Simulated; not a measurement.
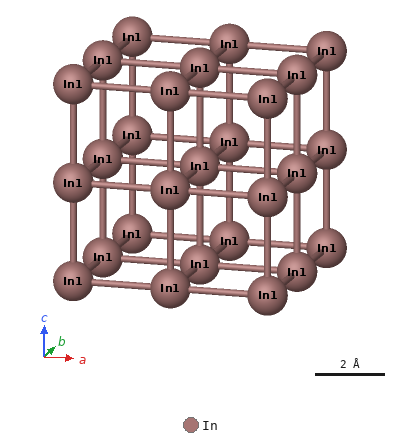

**Figure 1.** The structure (ball-and-stick view of the cell of the calculation, repeated 2 × 2 × 2, seen slightly off an axis; atoms are numbered from 1 in the order of the input). An atom can appear more than once, as a periodic image. Near neighbours in the periodic cell (some may lie outside the picture): In has 6 In at 2.96 Å.

Single-point calculation, with input and output: In

- system: In (Pm-3m, 1 atom in the cell)
- method: DFT, scan0x, all-electron datasets made for the crystal

**The input**
```yaml
crystal:
  lattice:
    - [2.9611555928, 0.0, 0.0]
    - [0.0, 2.9611555928, 0.0]
    - [0.0, 0.0, 2.9611555928]
  atoms:
    - { symbol: In, position: [0.0, 0.0, 0.0] }
kpoints:
  mp_grid: { grid: [14, 14, 14] }
scf:
  occupations: { method: fermi_dirac, width: 0.05 }
  max_iter: 100
hamiltonian:
  xc: scan0x
  pseudopotentials: { kind: all_electron, datasets: crystal }
output:
  forces: true
  stress: true
  eigenvalues: true
```

Hardware: 1 thread of Arm Neoverse N1, 24 GiB of memory available, shared host.

Run as:
```bash
dft run input.yaml --threads 1 --pin off --max-ram 2048MiB --backend cpu --events-out ev --progress --plain --runs-dir out
```

**What the program printed**
```
Error: YAML parse error: error: line 14 column 7: hamiltonian.xc: unknown variant `scan0x`, expected one of `lda`, `lda-pw`, `pw92`, `pbe`, `pbesol`, `rpbe`, `revpbe`, `blyp`, `pbe0`, `revpbe0`, `b3lyp`, `b3lyp5`, `hse06`, `wpbeh`, `hiss`, `lc_wpbe`, `cam_b3lyp`, `hf`, `r2scan`, `r2scanh`, `r2scan0`, `r2scan50`
  --> <input>:14:7
   |
12 |   max_iter: 100
13 | hamiltonian:
14 |   xc: scan0x
   |       ^ hamiltonian.xc: unknown variant `scan0x`, expected one of `lda`, `lda-pw`, `pw92`, `pbe`, `pbesol`, `rpbe`, `revpbe`, `blyp`, `pbe0`, `revpbe0`, `b3lyp`, `b3lyp5`, `hse06`, `wpbeh`, `hiss`, `lc_wpbe`, `cam_b3lyp`, `hf`, `r2scan`, `r2scanh`, `r2scan0`, `r2scan50`
15 |   pseudopotentials: { kind: all_electron, datasets: crystal }
16 | output:
   |
```

**Outcome**

```json
{"quantity": "outcome", "value": "refused by the program"}
{"quantity": "space group (tolerance 0.01 Å)", "value": "Pm-3m (221)"}
```

**Diagnosis**

A setting was made wrong on purpose: an unknown functional (`hamiltonian.xc`). The program refused the input: “YAML parse error: error: line 14 column 7: hamiltonian.xc: unknown variant `scan0x`, expected one of `lda`, `lda-pw`, `pw92`, `pbe`, `pbesol`, `rpbe`, `revpbe`, `blyp`, `pbe0`, `revpbe0`, `b3lyp`, `b3lyp5`, `hse06`, `wpbeh`, `hiss`, `lc_wpbe`, `cam_b3lyp`, `hf`, `r2scan`, `r2scanh`, `r2scan0`, `r2scan50` …”

Run time: the run behind this lasted 0.03 s of wall time on one thread of Arm Neoverse N1. The machine was shared with other jobs. The program was a development build.
